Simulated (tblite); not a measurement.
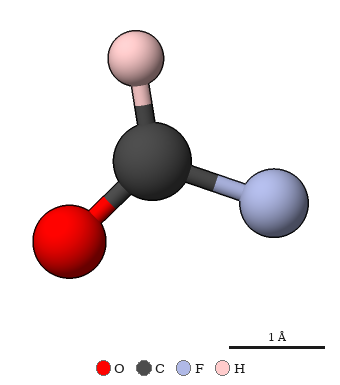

CHFO, before the relaxation. Style: ball-and-stick. Shown face on.

Level of theory: GFN2-xTB geometry optimisation, gas phase in tblite 0.8.0.

```xyz
4

O    -0.8706   -0.8610    0.0007
C    -0.0598    0.0472   -0.0111
F     1.2490   -0.3028   -0.0056
H    -0.3084    1.1213   -0.0069
```

**Predict the outcome.**

After 9 geometry steps the energy has fallen by 15.6 kJ/mol. The largest move after the best rigid fit is that of H4, 0.069 Å. By element the largest moves are H 0.069 Å, F 0.067 Å, C 0.051 Å, O 0.016 Å. Some distances before and after: O1–C2 1.218 → 1.171 Å, C2–F3 1.355 → 1.341 Å, C2–H4 1.103 → 1.098 Å. Among the angles between lasting bonds that change: F3–C2–H4 118.0° → 108.7°, O1–C2–F3 116.8° → 122.3°, O1–C2–H4 125.2° → 129.0°.

Step by step:

```tsv
step	E − E(0), kJ/mol
0	0.00
1	3.99
2	-11.58
3	-13.16
4	-15.38
5	-15.51
6	-15.56
7	-15.57
8	-15.57
9	-15.57
```

Final geometry:

```xyz
4

O    -0.8845   -0.8543   -0.0013
C    -0.0888    0.0053   -0.0056
F     1.2298   -0.2384   -0.0072
H    -0.2463    1.0921   -0.0088
```

The end point in the same view:

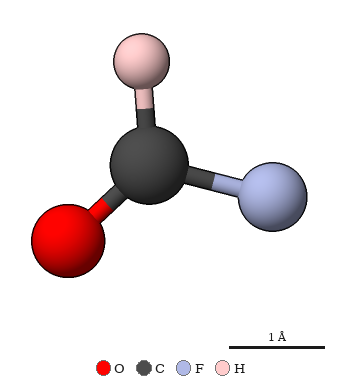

The GFN2-xTB geometry optimisation behind this (4 atoms in its input) took 0.03 s (wall time) on one thread of Arm Neoverse N1, with a peak memory of 0.18 GiB. The host was shared with other jobs.
